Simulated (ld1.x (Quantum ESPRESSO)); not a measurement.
# Pseudopotential generation for C: TM, PBE

Aim: build the potential from the settings below, then test how well it stands in for the atom: other configurations, scattering, ghost states and the plane-wave cutoff that it needs.

The numbers are computed with ld1.x (Quantum ESPRESSO) 7.5 (PBE, scalar-relativistic, spin-unpolarised reference atom).

## Step 1: The design

Typed settings, in words:

| Quantity | Value |
| --- | --- |
| element | carbon (C, Z = 6) |
| type | norm-conserving Troullier–Martins (Kleinman–Bylander form) |
| frozen core | [He] |
| valence charge | 4 |
| reference configuration | 2s2 2p2 |
| partial waves | 2s (bound): rc 0.75 bohr; 2p (bound): rc 1.35 bohr |
| local potential | the p channel |
| core correction | not asked for |

An earlier all-electron run gives the scale for the radii.

All-electron outer shells of the reference configuration (PBE, scalar-relativistic, ld1.x):

| shell | level (eV) | outermost node (bohr) | outermost maximum (bohr) |
| --- | --- | --- | --- |
| 1s | -273.38 | – | 0.17 |
| 2s | -13.75 | 0.38 | 1.22 |
| 2p | -5.29 | – | 1.20 |

## Step 2: The generation run

Input file C.in:

```
 &input
   title='C', zed=6., rel=1, dft='PBE', iswitch=3,
   config='[He] 2s2 2p2',
   nld=2, rlderiv=1.50, eminld=-3.0, emaxld=5.0, deld=0.02
 /
 &inputp
   pseudotype=2, tm=.true., lloc=1,
   nlcc=.false.,
   file_pseudopw='C.UPF', file_wfcaegen='ae.wfc', file_wfcncgen='nc.wfc', file_beta='beta', file_chi='chi'
 /
2
2S  1  0   2.00   0.00  0.75  0.75  0.0
2P  2  1   2.00   0.00  1.35  1.35  0.0
 &test
   configts(1)='2s2 2p2'
 /
```

Command:

```sh
$ ld1.x < C.in > C.out
```

What the program wrote to C.out (without the banner and most projector matrices):

```text
     Program LD1 v.7.5
     --------------------------- All-electron run ----------------------------

     C
     scalar relativistic calculation

     atomic number is  6.00
     dft =PBE   lsd =0 sic =0 latt =0  beta=0.20 tr2=1.0E-14
     Exchange-correlation= PBE
                           (   1   4   3   4   0   0   0)
     mesh =1073 r(mesh) = 100.30751 a.u. xmin = -7.00 dx = 0.01250
     1 Ry =  13.60569312 eV, c = 137.03599908

     n l     nl                  e(Ry)          e(Ha)          e(eV)
     1 0     1S 1( 2.00)       -20.0931       -10.0465      -273.3801
     2 0     2S 1( 2.00)        -1.0107        -0.5053       -13.7509
     2 1     2P 1( 2.00)        -0.3885        -0.1942        -5.2856

     final scf error:  7.5E-15 reached in  29 iterations

     Etot =     -75.529949 Ry,     -37.764975 Ha,   -1027.637314 eV

     Ekin =      75.328024 Ry,      37.664012 Ha,    1024.889976 eV
     Encl =    -176.093472 Ry,     -88.046736 Ha,   -2395.873743 eV
     Eh   =      35.391585 Ry,      17.695793 Ha,     481.527051 eV
     Exc  =     -10.156087 Ry,      -5.078043 Ha,    -138.180598 eV

     normalization and overlap integrals

     s(1S/1S) =  1.000000  <r> =   0.2706  <r2> =    0.0993  r(max) =   0.1730
     s(2S/2S) =  1.000000  <r> =   1.5715  <r2> =    2.9912  r(max) =   1.2162
     s(2P/2P) =  1.000000  <r> =   1.7999  <r2> =    4.2589  r(max) =   1.2011

     ------------------------ End of All-electron run ------------------------

     --------------------- Generating NC pseudopotential ---------------------

      Generating local pot.: lloc=1, matching radius rcloc =   1.3500

      Wfc   2S  rcut= 0.747  Using Troullier-Martins method

     ------------------- End of pseudopotential generation -------------------

     [... the all-electron block is printed once more ...]


     Computing logarithmic derivative in   1.49483
     Computing logarithmic derivative in   1.49483
     Computing the partial wave expansion
     R is outside the sphere for l=    0 j= 0.00
       no projector for channel:   1

     ---------------------- Testing the pseudopotential ----------------------

     C
     scalar relativistic calculation

     atomic number is  6.00   valence charge is  4.00
     dft =PBE   lsd =0 sic =0 latt =0  beta=0.20 tr2=1.0E-14
     mesh =1073 r(mesh) = 100.30751 xmin = -7.00 dx = 0.01250

     n l     nl             e AE (Ry)        e PS (Ry)    De AE-PS (Ry)
     1 0     2S   1( 2.00)       -1.01067       -1.01065       -0.00002
     2 1     2P   1( 2.00)       -0.38849       -0.38849        0.00000

     eps = 9.8E-17  iter =  9

     Etot =     -75.529949 Ry,     -37.764975 Ha,   -1027.637314 eV
     Etotps =   -10.723839 Ry,      -5.361920 Ha,    -145.905267 eV

     Ekin =       6.503334 Ry,       3.251667 Ha,      88.482364 eV
     Encl =     -24.816190 Ry,     -12.408095 Ha,    -337.641462 eV
     Ehrt =       8.748581 Ry,       4.374291 Ha,     119.030512 eV
     Ecxc =      -2.820827 Ry,      -1.410414 Ha,     -38.379311 eV
     Epseu=       1.661263 Ry,       0.830631 Ha,      22.602631 eV

     ---------------------- End of pseudopotential test ----------------------
```

Wall time 0.97 s (1 thread of Neoverse-N1, shared host). This counts the later configuration tests of the new file too.

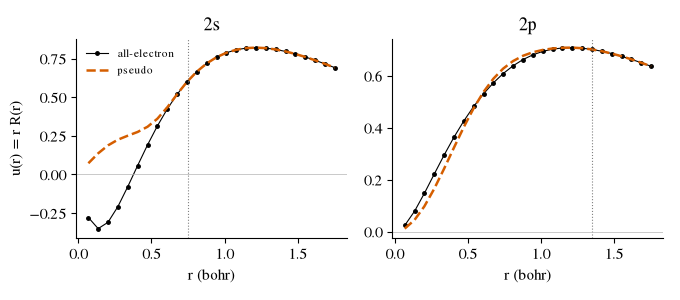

Bound waves of the atom and their pseudo partners (2s, 2p), with the matching radii dotted. The curves join 26 sampled radii.

## Step 3: Configuration tests

Input file C.test.in:

```
 &input
   title='C', zed=6., rel=1, dft='PBE', iswitch=2,
   config='[He] 2s2 2p2'
 /
 &test
   file_pseudo='C.UPF', nconf=8,
   configts(1)='2s2 2p2',
   configts(2)='2s2 2p1',
   configts(3)='2s2 2p0',
   configts(4)='2s1 2p0',
   configts(5)='2s0 2p4',
   configts(6)='2s1 2p3',
   configts(7)='2s2 2p1.5',
   configts(8)='2s1 2p2'
 /
```

Command:

```sh
$ ld1.x < C.test.in > C.test.out
```

C.test.out, the pseudopotential blocks:

```text
     ---------------------- Testing the pseudopotential ----------------------

     C
     scalar relativistic calculation

     atomic number is  6.00   valence charge is  4.00
     dft =PBE   lsd =0 sic =0 latt =0  beta=0.20 tr2=1.0E-14
     mesh =1073 r(mesh) = 100.30751 xmin = -7.00 dx = 0.01250

     n l     nl             e AE (Ry)        e PS (Ry)    De AE-PS (Ry)
     1 0     2S   1( 2.00)       -1.01067       -1.01065       -0.00002
     2 1     2P   1( 2.00)       -0.38849       -0.38849        0.00000

     eps = 6.9E-17  iter =  9

     Etot =     -75.529950 Ry,     -37.764975 Ha,   -1027.637315 eV
     Etotps =   -10.723839 Ry,      -5.361920 Ha,    -145.905267 eV

     Ekin =       6.503334 Ry,       3.251667 Ha,      88.482364 eV
     Encl =     -24.816190 Ry,     -12.408095 Ha,    -337.641463 eV
     Ehrt =       8.748581 Ry,       4.374291 Ha,     119.030512 eV
     Ecxc =      -2.820827 Ry,      -1.410414 Ha,     -38.379311 eV
     Epseu=       1.661263 Ry,       0.830631 Ha,      22.602631 eV

     ---------------------- End of pseudopotential test ----------------------

     ---------------------- Testing the pseudopotential ----------------------

     C
     [...]
     n l     nl             e AE (Ry)        e PS (Ry)    De AE-PS (Ry)
     1 0     2S   1( 2.00)       -1.89321       -1.89345        0.00025
     2 1     2P   1( 1.00)       -1.24984       -1.24635       -0.00349

     eps = 1.5E-15  iter = 16

     Etot =     -74.731642 Ry,     -37.365821 Ha,   -1016.775790 eV
     Etotps =    -9.926551 Ry,      -4.963275 Ha,    -135.057606 eV
     dEtot_ae =       0.798307 Ry
     dEtot_ps =       0.797288 Ry,   Delta E=       0.001019 Ry

     [...]
     ---------------------- End of pseudopotential test ----------------------

     ---------------------- Testing the pseudopotential ----------------------

     C
     [...]
     n l     nl             e AE (Ry)        e PS (Ry)    De AE-PS (Ry)
     1 0     2S   1( 2.00)       -2.96779       -2.96005       -0.00774  !
     2 1     2P   1( 0.00)       -2.33472       -2.30215       -0.03257  !

     eps = 4.1E-15  iter = 12

     Etot =     -72.956190 Ry,     -36.478095 Ha,    -992.619534 eV
     Etotps =    -8.164791 Ry,      -4.082395 Ha,    -111.087635 eV
     dEtot_ae =       2.573759 Ry
     dEtot_ps =       2.559049 Ry,   Delta E=       0.014711 Ry

     [...]
     ---------------------- End of pseudopotential test ----------------------

     ---------------------- Testing the pseudopotential ----------------------

     C
     [...]
     n l     nl             e AE (Ry)        e PS (Ry)    De AE-PS (Ry)
     1 0     2S   1( 1.00)       -4.12371       -4.10557       -0.01814  !
     2 1     2P   1( 0.00)       -3.53554       -3.46771       -0.06783  !

     eps = 1.4E-16  iter = 12

     Etot =     -69.413985 Ry,     -34.706993 Ha,    -944.425378 eV
     Etotps =    -4.634521 Ry,      -2.317261 Ha,     -63.055877 eV
     dEtot_ae =       6.115964 Ry
     dEtot_ps =       6.089318 Ry,   Delta E=       0.026647 Ry

     [...]
     ---------------------- End of pseudopotential test ----------------------

     ---------------------- Testing the pseudopotential ----------------------

     C
     [...]
     n l     nl             e AE (Ry)        e PS (Ry)    De AE-PS (Ry)
     1 0     2S   1( 0.00)       -1.07284       -1.06574       -0.00710  !
     2 1     2P   1( 4.00)       -0.44775       -0.44857        0.00082

     eps = 6.0E-15  iter = 12

     Etot =     -74.282291 Ry,     -37.141146 Ha,   -1010.662061 eV
     Etotps =    -9.485237 Ry,      -4.742619 Ha,    -129.053224 eV
     dEtot_ae =       1.247658 Ry
     dEtot_ps =       1.238602 Ry,   Delta E=       0.009056 Ry

     [...]
     ---------------------- End of pseudopotential test ----------------------

     ---------------------- Testing the pseudopotential ----------------------

     C
     [...]
     n l     nl             e AE (Ry)        e PS (Ry)    De AE-PS (Ry)
     1 0     2S   1( 1.00)       -1.04376       -1.04006       -0.00369
     2 1     2P   1( 3.00)       -0.41985       -0.42100        0.00116

     eps = 1.8E-15  iter = 16

     Etot =     -74.906837 Ry,     -37.453419 Ha,   -1019.159437 eV
     Etotps =   -10.102615 Ry,      -5.051307 Ha,    -137.453073 eV
     dEtot_ae =       0.623112 Ry
     dEtot_ps =       0.621225 Ry,   Delta E=       0.001888 Ry

     [...]
     ---------------------- End of pseudopotential test ----------------------

     ---------------------- Testing the pseudopotential ----------------------

     C
     [...]
     n l     nl             e AE (Ry)        e PS (Ry)    De AE-PS (Ry)
     1 0     2S   1( 2.00)       -1.42412       -1.42448        0.00036
     2 1     2P   1( 1.50)       -0.78795       -0.78725       -0.00070

     eps = 7.7E-15  iter =  9

     Etot =     -75.238653 Ry,     -37.619327 Ha,   -1023.674027 eV
     Etotps =   -10.432660 Ry,      -5.216330 Ha,    -141.943572 eV
     dEtot_ae =       0.291296 Ry
     dEtot_ps =       0.291179 Ry,   Delta E=       0.000117 Ry

     [...]
     ---------------------- End of pseudopotential test ----------------------

     ---------------------- Testing the pseudopotential ----------------------

     C
     [...]
     n l     nl             e AE (Ry)        e PS (Ry)    De AE-PS (Ry)
     1 0     2S   1( 1.00)       -1.90007       -1.89966       -0.00041
     2 1     2P   1( 2.00)       -1.25670       -1.25867        0.00197

     eps = 7.0E-16  iter = 16

     Etot =     -74.088243 Ry,     -37.044121 Ha,   -1008.021894 eV
     Etotps =    -9.282200 Ry,      -4.641100 Ha,    -126.290768 eV
     dEtot_ae =       1.441707 Ry
     dEtot_ps =       1.441639 Ry,   Delta E=       0.000068 Ry

     [...]
     ---------------------- End of pseudopotential test ----------------------
```

Energies count from the reference configuration 2s2 2p2; the error is all-electron less pseudo.

| valence configuration | charge | ΔE all-electron (eV) | error AE − PS (meV) |
| --- | --- | --- | --- |
| 2s2 2p1 | +1 | 10.862 | +14 |
| 2s2 2p0 | +2 | 35.018 | +200 |
| 2s1 2p0 | +3 | 83.212 | +363 |
| 2s0 2p4 | 0 | 16.975 | +123 |
| 2s1 2p3 | 0 | 8.478 | +26 |
| 2s2 2p1.5 | +0.5 | 3.963 | +1.6 |
| 2s1 2p2 | +1 | 19.615 | +0.9 |

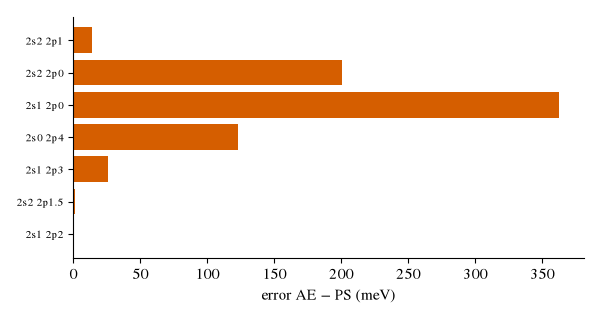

Error of the potential in each test configuration.

## Step 4: Logarithmic derivatives

Taken from the files of the generation run. The phase is arctan(r·u′/u) with u = r·R, unwrapped, with energies in Ry. A pole is an energy at which the radial function vanishes at the test radius. The pseudo phase is shifted by a multiple of π to meet the all-electron one at the reference energy. Levels narrower than the energy grid can be missing from the poles. The last column is the largest difference on the grid between −1 and +1 Ry.

```tsv
channel	radius (bohr)	reference (Ry)	poles AE	poles PS	window around the reference with phases within 0.05 rad (Ry)	largest difference near zero (rad)
s	1.50	-1.01	2.65	2.57	the whole range	0.002
p	1.50	-0.39	2.35	2.43	the whole range	0.004
```

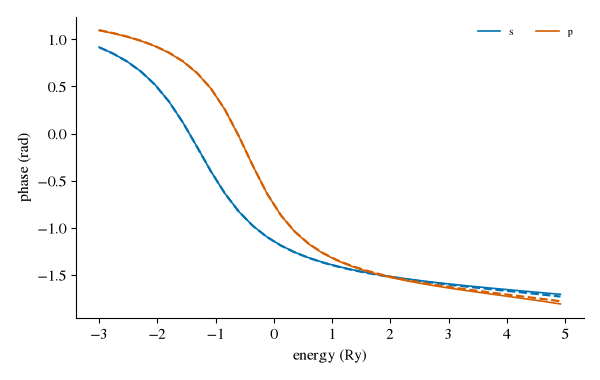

Phases by channel: all-electron solid, pseudo dashed.

## Step 5: Plane-wave convergence, by spherical Bessel functions

This step uses the generator's waves and projectors in a separate script. Basis: spherical Bessel functions vanishing at 20 bohr, q² up to the cutoff; potential fixed at the reference.

All-electron valence levels (Ry): 2s -1.0107, 2p -0.3885. The lowest levels of each channel (Ry) by cutoff; the last column sums, over occupied levels, occupation times the distance from the level at 400 Ry. A positive value at high cutoff is not a bound level.

| cutoff (Ry) | s #1 | p #1 | d #1 | f #1 | Σ f·Δε (mRy) |
| --- | --- | --- | --- | --- | --- |
| 8 | -0.8579 | -0.1607 | 0.0727 | 0.1172 | 760.9 |
| 21 | -0.9291 | -0.3116 | 0.0727 | 0.1172 | 316.7 |
| 50 | -0.9467 | -0.3866 | 0.0727 | 0.1172 | 131.5 |
| 90 | -0.9885 | -0.3884 | 0.0727 | 0.1172 | 44.2 |
| 140 | -1.0079 | -0.3885 | 0.0727 | 0.1172 | 5.2 |
| 180 | -1.0083 | -0.3885 | 0.0727 | 0.1172 | 4.5 |
| 260 | -1.0102 | -0.3885 | 0.0727 | 0.1172 | 0.7 |
| 350 | -1.0104 | -0.3885 | 0.0727 | 0.1172 | 0.2 |
| 400 | -1.0105 | -0.3885 | 0.0727 | 0.1172 | 0.0 |

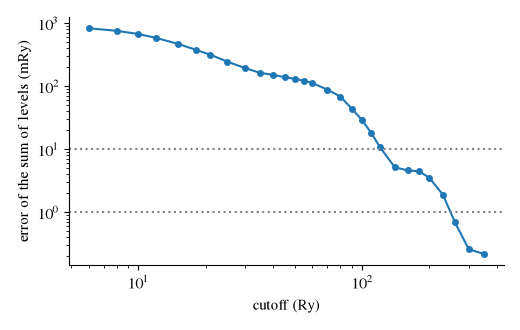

Occupation-weighted error of the valence levels against the cutoff; the dotted lines mark 10 and 1 mRy.

The sum stays within 10 mRy from 140 Ry and within 1 mRy from 260 Ry. The sum leaves out empty levels, which can need more. Ghost test: no level below the all-electron spectrum of its channel (s, p, d, f tested).

## Step 6: What came out

| quantity | value |
| --- | --- |
| cutoffs for 10 and 1 mRy, occupied levels | 140 Ry and 260 Ry |
| bound ghosts | none found |
| largest test error (AE − PS) | +363 meV, for 2s1 2p0 |
| largest phase difference near zero energy, channels read | 0.004 rad |

By total energies transferability is poor: the largest error is 363 meV on 83.2 eV, for 2s1 2p0. That test lies far up in energy; among those under 40 eV, nearer to bonding, the largest error is 200 meV. It counts as very hard, with 140 Ry needed at the looser tolerance. The slowest occupied level is 2s: taken alone it needs 230 Ry to come within 1 mRy, against 55 Ry for 2p. No bound ghost shows below the valence levels. Near zero energy the phases of the channels with partial waves agree within 0.004 rad.
